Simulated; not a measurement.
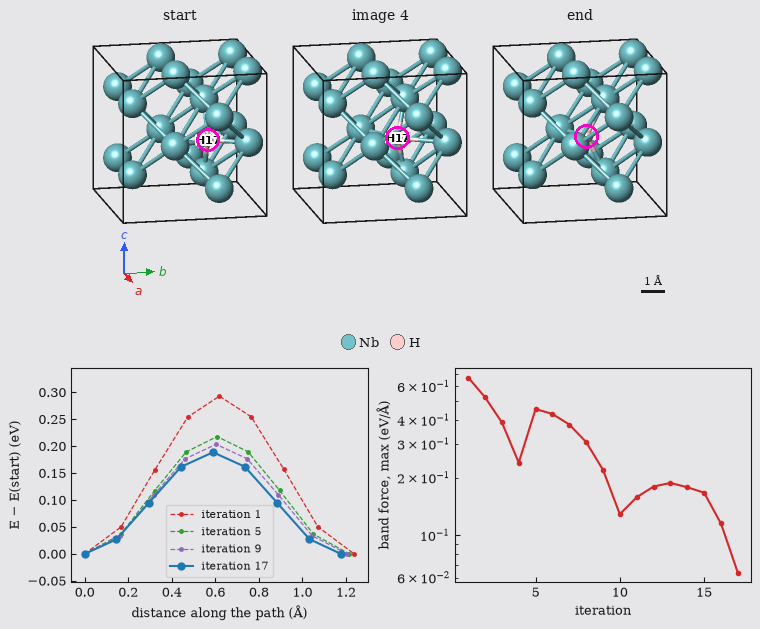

NEB run on Nb with an interstitial H (17 atoms in the cell). Images are numbered from 0 (start) to 8 (end). The plot follows the band through its iterations. Style: ball-and-stick. Shown: the simulation cell (origin moved), slightly off an axis. The moving atom is ringed, with any periodic copies. Bonds to atoms that aren't drawn are left out.

These are results of DFT LDA, scalar-relativistic, plane waves, PAW, not measurements. Run with plane-wave cutoff 420 eV; k-point mesh 3 × 3 × 3; Gaussian smearing 0.1 eV; 7 movable images; climbing image; force threshold 0.05 eV/Å; iteration limit 17; optimiser FIRE; starting path by image-dependent pair potential.

> Did the band converge, and can the barrier be trusted?

The result isn't final. The band hadn't converged when the run stopped after 17 iterations. The largest component of the band force went from 0.67 to 0.064 eV/Å. The barrier read from it is provisional, though the highest image hardly moved in the last two iterations. The first iteration put the highest image at 0.293 eV. The barrier is about 0.189 eV in both directions, with image 4 at the top; the ends have the same energy.

Limits of the set-up: the periodic images lie only 6.6 Å apart, so the values are limited by the cell's size.

Cost: 30 min on 4 threads of Arm Neoverse V2 (shared host), peak memory 3.1 GiB.
